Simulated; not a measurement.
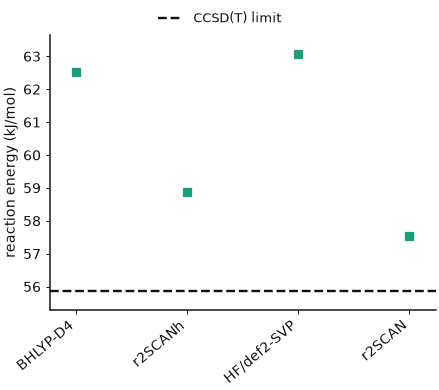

Electronic reaction energy of CH₅ClGeO (C[O][GeH2][Cl]) + SiHOBr₂F (O[Si](F)(Br)Br) → CH₆GeO₂ (C[O][GeH2][OH]) + SiBr₂ClF (F[Si](Cl)(Br)Br) (SMILES in brackets) at several levels (functionals in def2-TZVPP unless a basis is named), isolated molecules at PBE0-D4 triple-zeta geometries, minima by their frequencies, no zero-point or thermal terms. The line is frozen-core CCSD(T) at the basis limit (MP2 extrapolated from triple and quadruple zeta, plus CCSD(T) less MP2 in a smaller set). No dispersion term is added to r2SCANh and r2SCAN. The distance of HF/def2-SVP to the limit includes basis error.

Which level comes closest to the line (CCSD(T) limit), and which misses most?

Answer. Closest r2SCAN (57.5 kJ/mol), against 55.9 kJ/mol; farthest HF/def2-SVP (63.1 kJ/mol).

What range do the values span, the line included?

Answer. From 55.9 kJ/mol (CCSD(T) limit) to 63.1 kJ/mol (HF/def2-SVP).

Caveats: no scalar relativity up to krypton; outer-core shells are correlated without core-valence functions, which makes the correlated values less sure; one conformer of each flexible molecule.
